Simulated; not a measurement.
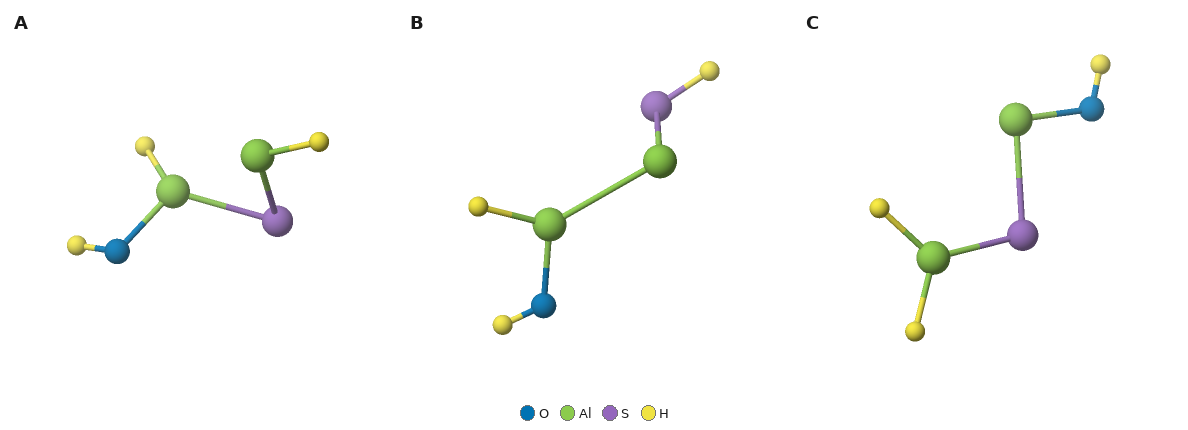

3 stationary structures of one formula. Charge −1, singlet. Geometries: PBE0-D4/def2-TZVPD. Electronic energies: PBE0-D4/def2-TZVPD, without zero-point energy. No frequency run is at hand to confirm each as a minimum. Each is one conformer, not always the lowest.

### Which structure is the most stable?

A is lowest (C1); C lies 36.8 kJ/mol above it (Cs), B lies 140.4 kJ/mol above it (C1).

Time and hardware: 3 timed runs behind this (inputs of 7 atoms) took 40 s to 4.7 min of wall time each, on 2 threads of Intel Xeon 6975P-C. The hosts were shared, and the program was a development build.
